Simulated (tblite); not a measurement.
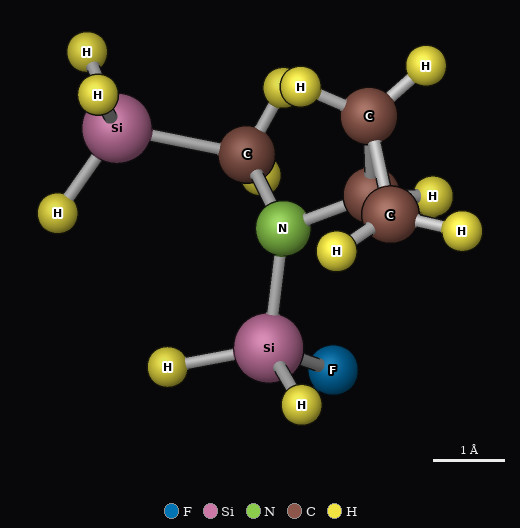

Figure 1. The structure as given in the input (ball-and-stick view, seen at a tilt). Bond lengths as drawn: C–C 1.50 to 1.52 Å, C–H 1.08 to 1.10 Å, C–N 1.47 to 1.51 Å, C–Si 1.89 Å, F–Si 1.59 Å, H–Si 1.48 to 1.50 Å and N–Si 1.74 Å.

## Run report: C$_{4}$H$_{12}$FNSi$_{2}$, geometry relaxation

The run: geometry relaxation of C$_{4}$H$_{12}$FNSi$_{2}$. Method and program: GFN2-xTB geometry optimisation, gas phase (tblite 0.8.0).

### Input
```
{"job": {"kind": "relax", "xc": "GFN2-xTB", "basis": "xTB"}, "charge": 0, "multiplicity": 1}
F     -1.179400    -2.440000    -1.738800
Si    -1.048800    -1.925100    -0.234900
N     -0.211500    -0.398000    -0.290800
C     -0.877500     0.799800    -0.918800
Si    -2.034400     1.698400     0.271200
C      1.237200    -0.365700    -0.563400
C      2.105700     0.666400     0.124700
C      2.222000    -0.774500     0.518100
H     -0.227000    -2.888600     0.565900
H     -2.390600    -1.731200     0.370600
H     -1.411300     0.506900    -1.829300
H     -0.133100     1.529800    -1.221000
H     -3.161800     0.824000     0.698400
H     -1.304300     2.166300     1.473600
H     -2.616400     2.897100    -0.414100
H      1.517100    -0.611300    -1.573800
H      1.648800     1.341300     0.845700
H      2.915500     1.097000    -0.439400
H      1.836200    -1.062900     1.493700
H      3.108700    -1.319200     0.214600
```

The first line tells a small driver script what to run in tblite; the rest is the geometry in Å.

Machine: 1 CPU thread, shared host.

Launched with:
```bash
OMP_NUM_THREADS=1 python <driver script> task.json out
```

### What the program printed
```
step      E/eV     max force
  0    -703.42950    1.639
  1    -703.53096    0.768
  2    -703.57159    0.567
  3    -703.59439    0.519
  4    -703.60907    0.291
  5    -703.61802    0.205
  6    -703.62428    0.248
  7    -703.63155    0.252
  8    -703.63736    0.179
  9    -703.64155    0.152
 10    -703.64477    0.165
 11    -703.64753    0.148
 12    -703.65000    0.137
 13    -703.65194    0.106
 14    -703.65329    0.102
 15    -703.65455    0.115
 16    -703.65612    0.115
 17    -703.65782    0.098
 18    -703.65918    0.081
 19    -703.66019    0.076
 20    -703.66124    0.083
 21    -703.66273    0.111
 22    -703.66470    0.112
 23    -703.66658    0.096
 24    -703.66789    0.080
 25    -703.66893    0.072
 26    -703.66997    0.083
 27    -703.67086    0.069
 28    -703.67150    0.051
 29    -703.67197    0.046
 30    -703.67246    0.070
 31    -703.67301    0.075
 32    -703.67352    0.051
 33    -703.67387    0.038
 34    -703.67415    0.040
 35    -703.67448    0.046
 36    -703.67495    0.062
 37    -703.67558    0.080
 38    -703.67624    0.076
 39    -703.67676    0.044
 40    -703.67714    0.045
 41    -703.67748    0.044
 42    -703.67784    0.050
 43    -703.67825    0.049
 44    -703.67869    0.059
 45    -703.67919    0.058
 46    -703.67973    0.077
 47    -703.68030    0.085
 48    -703.68087    0.060
 49    -703.68151    0.063
 50    -703.68231    0.071
 51    -703.68328    0.107
 52    -703.68434    0.123
 53    -703.68540    0.092
 54    -703.68645    0.073
 55    -703.68745    0.060
 56    -703.68836    0.080
 57    -703.68919    0.077
 58    -703.69007    0.085
 59    -703.69115    0.073
 60    -703.69243    0.076
 61    -703.69360    0.075
 62    -703.69422    0.089
 63    -703.69515    0.082
 64    -703.69589    0.080
 65    -703.69755    0.075
 66    -703.69878    0.068
 67    -703.70050    0.067
 68    -703.70145    0.055
 69    -703.70223    0.065
 70    -703.70300    0.078
 71    -703.70399    0.074
 72    -703.70490    0.065
 73    -703.70528    0.059
 74    -703.70581    0.047
 75    -703.70618    0.043
 76    -703.70710    0.066
 77    -703.70791    0.065
 78    -703.70915    0.087
 79    -703.70995    0.075
 80    -703.71077    0.066
 81    -703.71144    0.053
 82    -703.71232    0.070
 83    -703.71333    0.075
 84    -703.71430    0.087
 85    -703.71439    0.113
 86    -703.71591    0.069
 87    -703.71695    0.067
 88    -703.71975    0.080
 89    -703.72107    0.081
 90    -703.72229    0.064
 91    -703.72350    0.081
 92    -703.72445    0.089
 93    -703.72569    0.093
 94    -703.72692    0.099
 95    -703.72788    0.087
 96    -703.72893    0.077
 97    -703.73006    0.070
 98    -703.73223    0.081
 99    -703.73360    0.078
100    -703.73528    0.073
101    -703.73631    0.094
102    -703.73745    0.082
103    -703.73861    0.083
104    -703.74114    0.107
105    -703.74255    0.107
106    -703.74536    0.132
107    -703.74773    0.122
108    -703.74915    0.148
109    -703.75098    0.090
110    -703.75217    0.089
111    -703.75407    0.101
112    -703.75513    0.081
113    -703.75740    0.088
114    -703.76005    0.100
115    -703.76185    0.080
116    -703.76320    0.055
117    -703.76394    0.103
118    -703.76470    0.081
119    -703.76527    0.067
120    -703.76651    0.047
121    -703.76733    0.059
122    -703.76862    0.067
123    -703.76951    0.070
124    -703.77027    0.066
125    -703.77102    0.087
126    -703.77176    0.065
127    -703.77237    0.057
128    -703.77281    0.044
129    -703.77322    0.042
130    -703.77374    0.048
131    -703.77437    0.048
132    -703.77498    0.054
133    -703.77550    0.041
134    -703.77592    0.043
135    -703.77625    0.041
136    -703.77651    0.041
137    -703.77675    0.038
138    -703.77701    0.038
139    -703.77729    0.034
140    -703.77758    0.030
141    -703.77784    0.032
142    -703.77807    0.037
143    -703.77829    0.036
144    -703.77848    0.031
145    -703.77862    0.022
146    -703.77874    0.027
147    -703.77887    0.026
148    -703.77906    0.035
149    -703.77938    0.055
150    -703.77991    0.071
151    -703.78072    0.081
152    -703.78174    0.084
153    -703.78277    0.083
154    -703.78366    0.069
155    -703.78452    0.053
156    -703.78539    0.056
157    -703.78633    0.065
158    -703.78730    0.089
159    -703.78831    0.061
160    -703.78925    0.056
161    -703.79021    0.091
162    -703.79089    0.079
163    -703.79248    0.085
164    -703.79424    0.078
165    -703.79563    0.098
166    -703.79650    0.117
167    -703.79847    0.083
168    -703.80041    0.076
169    -703.80234    0.088
170    -703.80424    0.123
171    -703.80634    0.119
172    -703.80867    0.096
173    -703.80896    0.187
174    -703.81205    0.182
175    -703.81417    0.095
176    -703.81780    0.089
177    -703.82021    0.115
178    -703.82157    0.089
179    -703.82420    0.111
180    -703.82649    0.110
181    -703.82883    0.116
182    -703.83103    0.115
183    -703.83359    0.155
184    -703.83706    0.128
185    -703.83952    0.143
186    -703.84159    0.105
187    -703.84305    0.110
188    -703.84398    0.054
189    -703.84457    0.062
190    -703.84506    0.042
191    -703.84554    0.048
192    -703.84604    0.058
193    -703.84647    0.042
194    -703.84680    0.033
195    -703.84706    0.038
196    -703.84724    0.040
197    -703.84740    0.025
198    -703.84751    0.022
199    -703.84762    0.024
200    -703.84778    0.025
201    -703.84797    0.028
202    -703.84819    0.031
203    -703.84844    0.031
204    -703.84867    0.034
205    -703.84886    0.026
206    -703.84900    0.025
207    -703.84913    0.023
208    -703.84925    0.026
209    -703.84935    0.016
210    -703.84941    0.017
211    -703.84947    0.016
212    -703.84955    0.019
213    -703.84964    0.018
214    -703.84975    0.020
215    -703.84988    0.022
216    -703.85005    0.031
217    -703.85024    0.037
218    -703.85047    0.037
219    -703.85076    0.037
220    -703.85108    0.040
221    -703.85146    0.047
222    -703.85185    0.040
223    -703.85230    0.041
224    -703.85258    0.038
225    -703.85296    0.039
226    -703.85321    0.045
227    -703.85344    0.038
228    -703.85364    0.050
229    -703.85384    0.039
230    -703.85407    0.034
231    -703.85429    0.027
232    -703.85442    0.026
233    -703.85464    0.032
234    -703.85482    0.038
235    -703.85499    0.030
236    -703.85509    0.025
237    -703.85517    0.018
238    -703.85523    0.015
239    -703.85528    0.011
240    -703.85530    0.010
```

### Trajectory as extended XYZ (Å, eV, eV/Å), 5 of the 241 frames kept, from step=0 to step=240
```
20
Properties=species:S:1:pos:R:3:forces:R:3 step=0 energy=-703.42950
F    -1.1794   -2.4400   -1.7388   -0.2300  -0.4260  -0.4810
Si   -1.0488   -1.9251   -0.2349    0.5090   0.6370   1.4220
N    -0.2115   -0.3980   -0.2908    0.7170   0.6710  -0.7510
C    -0.8775    0.7998   -0.9188    0.0650  -0.8390   0.3390
Si   -2.0344    1.6984    0.2712   -0.7000   0.2960   0.5070
C     1.2372   -0.3657   -0.5634   -0.5370  -0.0020   1.2610
C     2.1057    0.6664    0.1247   -0.4020  -0.1690   0.1590
C     2.2220   -0.7745    0.5181   -0.3540  -0.0290  -0.1520
H    -0.2270   -2.8886    0.5659   -0.3510   0.4670  -0.6020
H    -2.3906   -1.7312    0.3706    0.4830  -0.0590  -0.4600
H    -1.4113    0.5069   -1.8293    0.0620  -0.0470   0.0170
H    -0.1331    1.5298   -1.2210    0.3580  -0.1520  -0.0680
H    -3.1618    0.8240    0.6984    0.3340   0.2550  -0.1210
H    -1.3043    2.1663    1.4736   -0.1090  -0.1360  -0.2810
H    -2.6164    2.8971   -0.4141    0.2390  -0.4160   0.1670
H     1.5171   -0.6113   -1.5738   -0.0140  -0.0820  -0.3030
H     1.6488    1.3413    0.8457    0.0520  -0.1760  -0.2720
H     2.9155    1.0970   -0.4394    0.0120   0.1220  -0.0750
H     1.8362   -1.0629    1.4937    0.0230   0.0610  -0.3520
H     3.1087   -1.3192    0.2146   -0.1570   0.0260   0.0440
20
Properties=species:S:1:pos:R:3:forces:R:3 step=60 energy=-703.69243
F    -1.5603   -2.5845   -1.5424    0.0150   0.0150  -0.0240
Si   -0.9851   -1.8828   -0.1999    0.0230  -0.0040   0.0340
N    -0.1686   -0.4205   -0.5445    0.0310  -0.0250   0.0390
C    -0.8923    0.7355   -1.0756    0.0270  -0.0500  -0.0010
Si   -1.8801    1.6597    0.2686   -0.0180   0.0170   0.0250
C     1.2524   -0.2984   -0.5979    0.0160  -0.0730   0.0110
C     1.9610    0.7201    0.2492   -0.0170   0.0310  -0.0260
C     2.1119   -0.7374    0.5497   -0.0380  -0.0380  -0.0260
H    -0.0348   -2.8280    0.3488    0.0010  -0.0190  -0.0270
H    -2.2052   -1.6283    0.5508    0.0350   0.0000   0.0180
H    -1.5595    0.4047   -1.8768   -0.0260   0.0110  -0.0230
H    -0.1625    1.4038   -1.5383   -0.0160   0.0170   0.0000
H    -3.0475    0.8840    0.6842   -0.0120  -0.0030  -0.0040
H    -1.0066    1.8687    1.4230    0.0020   0.0390   0.0420
H    -2.3300    2.9454   -0.2652    0.0150   0.0310  -0.0360
H     1.6681   -0.4612   -1.5936    0.0020   0.0260   0.0110
H     1.3680    1.3085    0.9286   -0.0470   0.0220   0.0410
H     2.7940    1.2564   -0.1752    0.0460   0.0220  -0.0550
H     1.6250   -1.1083    1.4369   -0.0390  -0.0340  -0.0140
H     3.0470   -1.2266    0.3219    0.0000   0.0150   0.0170
20
Properties=species:S:1:pos:R:3:forces:R:3 step=120 energy=-703.76651
F    -2.2798   -1.9354   -0.8479   -0.0330  -0.0020  -0.0250
Si   -0.8409   -1.8818   -0.1311    0.0160   0.0090   0.0120
N    -0.1168   -0.4362   -0.6830   -0.0110  -0.0220  -0.0060
C    -0.8852    0.6822   -1.2247   -0.0240   0.0090   0.0200
Si   -1.8758    1.6740    0.0750   -0.0210  -0.0020   0.0270
C     1.2828   -0.2140   -0.5723    0.0040  -0.0300  -0.0340
C     1.8700    0.6974    0.4686    0.0040  -0.0240   0.0000
C     2.0566   -0.7867    0.5726    0.0110   0.0190   0.0080
H    -0.0945   -3.0375   -0.6060   -0.0090   0.0030   0.0050
H    -1.1814   -1.9273    1.2903   -0.0180   0.0050   0.0170
H    -1.5921    0.2900   -1.9608    0.0210  -0.0190  -0.0200
H    -0.1966    1.3322   -1.7697    0.0290  -0.0050   0.0080
H    -3.0786    0.9331    0.4520    0.0190  -0.0100   0.0040
H    -1.0570    1.8983    1.2699   -0.0070   0.0320  -0.0060
H    -2.2460    2.9582   -0.5245    0.0090   0.0040  -0.0050
H     1.7884   -0.1968   -1.5377    0.0020  -0.0150  -0.0270
H     1.2035    1.1627    1.1750   -0.0070   0.0290   0.0140
H     2.7123    1.3082    0.1797   -0.0130   0.0100   0.0430
H     1.4976   -1.2927    1.3439    0.0320  -0.0270  -0.0220
H     3.0282   -1.2174    0.3830   -0.0030   0.0340  -0.0130
20
Properties=species:S:1:pos:R:3:forces:R:3 step=180 energy=-703.82649
F    -2.2546   -2.0399   -0.8072   -0.0120   0.0170  -0.0250
Si   -0.8358   -1.8741   -0.0676    0.0340   0.0110   0.0220
N    -0.1328   -0.4681   -0.7428    0.0200   0.0360   0.0050
C    -0.9465    0.5859   -1.3407    0.0300  -0.0430  -0.0250
Si   -1.6776    1.8364   -0.0967   -0.0260   0.0860   0.0220
C     1.2045   -0.0622   -0.4875    0.0410   0.0230   0.0100
C     1.6543    0.5039    0.8346    0.0180   0.0220   0.0440
C     2.1293   -0.8474    0.3842    0.0050   0.0020   0.0110
H    -0.0609   -3.0483   -0.4377   -0.0050  -0.0100  -0.0070
H    -1.2154   -1.8071    1.3434    0.0090  -0.0120   0.0180
H    -1.7675    0.1023   -1.8709   -0.0450  -0.0040  -0.0080
H    -0.3379    1.0806   -2.1055   -0.0100   0.0530   0.0240
H    -2.5850    1.0860    0.7703   -0.0560   0.0330   0.0160
H    -0.6495    2.4646    0.7366    0.0500  -0.0110  -0.0520
H    -2.3702    2.8927   -0.8465    0.0120  -0.1080   0.0180
H     1.6496    0.4084   -1.3624    0.0260  -0.0280  -0.0220
H     0.9495    0.5420    1.6530    0.0130  -0.0420  -0.0860
H     2.3557    1.3266    0.8217   -0.0440  -0.0310   0.0150
H     1.7263   -1.7034    0.8993    0.0390  -0.0230   0.0130
H     3.1594   -0.9683    0.0746   -0.0990   0.0310   0.0080
20
Properties=species:S:1:pos:R:3:forces:R:3 step=240 energy=-703.85530
F    -2.2345   -2.1048   -0.8480   -0.0020  -0.0010   0.0000
Si   -0.7980   -1.9479   -0.1403    0.0030   0.0020   0.0000
N    -0.1470   -0.4951   -0.7663    0.0000   0.0020   0.0000
C    -0.9890    0.5453   -1.3424   -0.0020  -0.0050  -0.0050
Si   -1.5140    1.9343   -0.1385   -0.0010  -0.0070  -0.0020
C     1.1602   -0.0385   -0.4444    0.0060  -0.0080  -0.0010
C     1.5044    0.4658    0.9320    0.0010   0.0020   0.0050
C     2.0861   -0.8221    0.4275    0.0000   0.0000  -0.0020
H    -0.0151   -3.0886   -0.5933    0.0000   0.0000  -0.0010
H    -1.1300   -1.9700    1.2847   -0.0020  -0.0010  -0.0030
H    -1.8805    0.0636   -1.7435   -0.0020  -0.0010   0.0060
H    -0.4567    0.9745   -2.2006    0.0030   0.0020   0.0070
H    -2.0802    1.3362    1.0711    0.0020   0.0000   0.0010
H    -0.3644    2.7706    0.2145    0.0020   0.0010   0.0000
H    -2.5153    2.7486   -0.8286   -0.0030   0.0060  -0.0040
H     1.6152    0.4956   -1.2763    0.0010   0.0010  -0.0020
H     0.7397    0.4016    1.6901    0.0020  -0.0010   0.0020
H     2.1490    1.3260    1.0263   -0.0010   0.0040   0.0020
H     1.7326   -1.7399    0.8674   -0.0030   0.0040   0.0000
H     3.1322   -0.8445    0.1606   -0.0010   0.0000  -0.0020
```

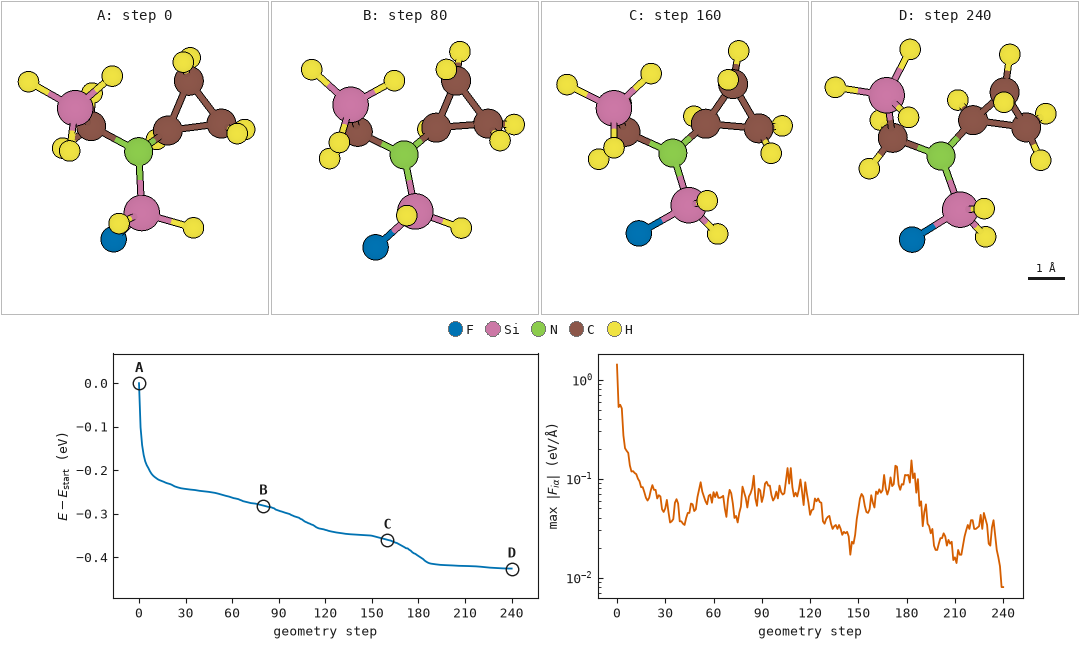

Figure 2. Frames of the relaxation (ball-and-stick view, seen at a tilt) above the curves, on which the letters mark them (steps are counted from 0).

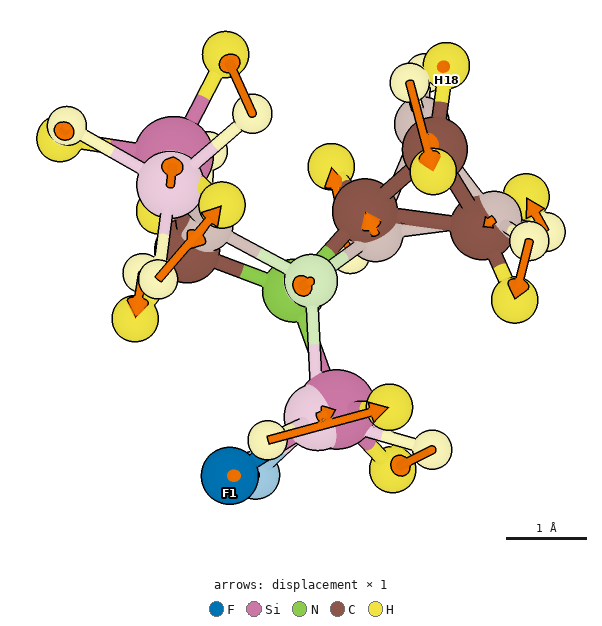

Figure 3. Start (faint) and end (solid) with the displacements as orange arrows, at true length (ball-and-stick view, seen at a tilt). The two geometries are laid on each other by the best rigid fit. After 240 geometry steps the energy has fallen by 0.426 eV. Largest force component: 1.4 eV/Å at the start, 0.008 eV/Å at the end. H18 moves most after the best rigid fit: 1.66 Å. By element the largest moves are H 1.66 Å, F 1.41 Å, C 1.01 Å, Si 0.66 Å, N 0.49 Å. Distances before and after: N3–C6 1.474 → 1.422 Å, N3–C4 1.508 → 1.457 Å, Si2–H9 1.498 → 1.456 Å, Si2–N3 1.742 → 1.711 Å. Among the angles that change: F1–Si2–H10 110.7° → 103.0°, N3–Si2–H10 109.4° → 117.1°, F1–Si2–H9 110.0° → 105.5°. (Atoms are counted from 1 in the order of the input.)

### Results in brief

| quantity | value |
| --- | --- |
| outcome | converged |
| total energy | −703.8553 eV |
| wall time | 2.2 s |
| peak memory | 0.18 GiB |

Hardware used: one thread of Arm Neoverse V1. The machine was shared with other jobs.
